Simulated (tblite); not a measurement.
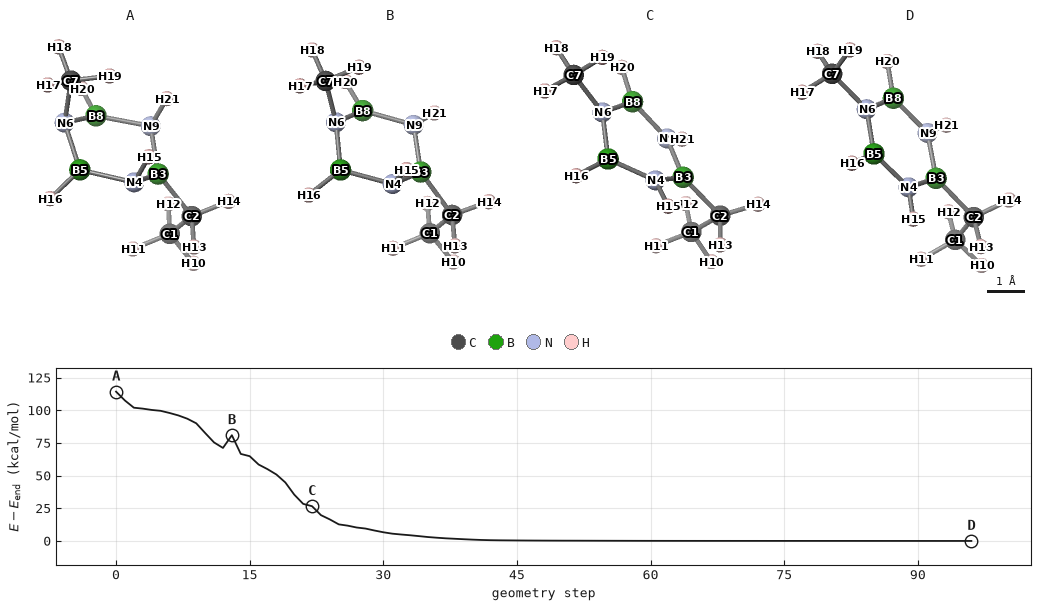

Frames of a relaxation of C3H12B3N3, marked on the history of the run. The picture is a ball-and-stick view, seen from a free direction.

Computed with tblite, GFN2-xTB geometry optimisation, gas phase. 

Describe the path.

Answer. After 96 geometry steps the energy has fallen by 114.3 kcal/mol. The largest move after the best rigid fit is that of H15, 1.83 Å. Largest moves by element: H 1.83 Å, B 0.84 Å, N 0.82 Å, C 0.55 Å. Near-neighbour distances that change, for instance: N4–B5 1.542 → 1.417 Å, B3–N4 1.526 → 1.417 Å, N9–H21 1.048 → 1.009 Å, C1–H10 1.122 → 1.089 Å. Bond angles that change, for instance: B3–N4–B5 105.7° → 123.4°, B3–N9–B8 107.9° → 123.5°, B3–N4–H15 106.9° → 118.5°. The run took 1.1 s on 1 thread of Arm Neoverse N1, on a shared host. From step 0 to 13: H21 moves most (1.11 Å), energy −33.4 kcal/mol. From step 13 to 22: H15 moves most (1.04 Å), energy −54.4 kcal/mol. From step 22 to 96: H16 moves most (0.84 Å), energy −26.6 kcal/mol.

```csv
step,"E − E(0), kcal/mol"
0,0.00
1,-6.80
2,-12.30
3,-13.01
4,-14.01
5,-14.68
6,-16.34
7,-18.23
8,-20.74
9,-24.24
10,-31.67
15,-49.43
19,-69.54
24,-97.87
28,-104.84
33,-109.97
37,-112.32
42,-113.74
46,-114.00
51,-114.13
55,-114.19
60,-114.25
64,-114.27
69,-114.29
73,-114.30
78,-114.30
82,-114.31
87,-114.32
91,-114.32
96,-114.33
```
